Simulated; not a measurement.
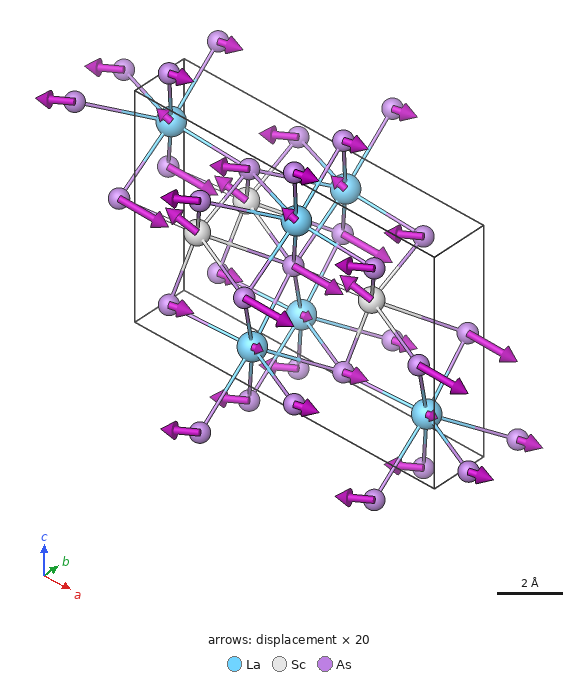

A relaxation of a crystal of La$_{2}$ScAs$_{3}$ (built on the Ca2ZnGa3-8 type type). The starting structure is drawn; purple arrows show the displacements (the part carried along by the change of the cell is left out), magnified 20 times.

The picture is a ball-and-stick view of the conventional cell (2 times the calculation's cell), seen slightly off an axis. Lengths and directions refer to the drawn axes.

Theory: DFT, r2SCAN+rVV10, plane waves, PAW.

Input file:
```yaml
crystal:
  lattice:
    - [5.4045289316, -2.001223651, 1.009286222]
    - [5.4045289316, 2.001223651, 1.009286222]
    - [-4.1574164741, 0.0, 6.2423583328]
  atoms:
    - { symbol: La, position: [0.5393937333, 0.5393937333, 0.8260132448] }
    - { symbol: La, position: [0.3920527242, 0.3920527242, 0.1763626943] }
    - { symbol: Sc, position: [0.2082464931, 0.2082464931, 0.5368554209] }
    - { symbol: As, position: [0.9471843476, 0.9471843476, 0.4962501745] }
    - { symbol: As, position: [0.7991556416, 0.7991556416, 0.8076600617] }
    - { symbol: As, position: [0.1139670701, 0.1139670701, 0.1568584037] }
kpoints:
  mp_grid: { grid: [6, 6, 4] }
hamiltonian:
  xc: r2scan
  dispersion: rvv10
scf:
  occupations: { method: fermi_dirac, width: 0.03 }
relax:
  f_tol: 0.01
  cell: {}
  max_steps: 120
output:
  write_density: true
  write_potential: true
  elf: true
  volumetric_format: npy
```

Run as
```bash
dft run input.yaml --threads 2 --pin off --max-ram 2211MiB --backend cpu --events-out ev --progress --plain --runs-dir out
```

Q: Atoms of which element are displaced furthest, and by how much?

A: Arsenic: up to 0.093 Å, against 0.065 Å for scandium.

Q: Describe the change and its energy.

A: After 5 accepted moves (7 points after the start) the energy has fallen by 60.7 meV per cell of the calculation. Largest force component: 0.14 eV/Å at the start, 0.006 eV/Å at the end. Pressure: 2.31 GPa at the start and −0.01 GPa at the end. The line search rejected the trial step at point 1 of the run. At 1 point the geometry stayed and the basis and grid were re-selected for the new cell (energy shift of 1.4 meV per cell of the calculation at most each time). The atom that moves furthest relative to the cell is As4 (0.093 Å along +a). Largest moves by element: As 0.093 Å, Sc 0.065 Å, La 0.032 Å. The volume changes by +4.4 %, with a 10.996 → 11.335 Å (+3.1 %), b 4.002 → 4.046 Å (+1.1 %), c 7.500 → 7.559 Å (+0.8 %), β 113.1° → 113.9°. Near-neighbour distances that change, for instance: Sc3–As4 3.410 → 3.622 Å, La1–As5 3.274 → 3.376 Å, La2–As6 3.203 → 3.296 Å, La1–Sc3 3.431 → 3.520 Å. Among the angles between lasting bonds that change: La1–As4–La2 172.7° → 176.1°, La2–As6–Sc3 89.2° → 92.0°, As4–Sc3–As6 86.0° → 88.2°. The space group stays Cm (No. 8).

Run time: the r2SCAN+rVV10 relaxation behind this (6 atoms in its input) took 7.1 min of wall time on 2 threads of Arm Neoverse V2, with a peak memory of 1.3 GiB. The host was shared, so the time is rough. The program was a development build.
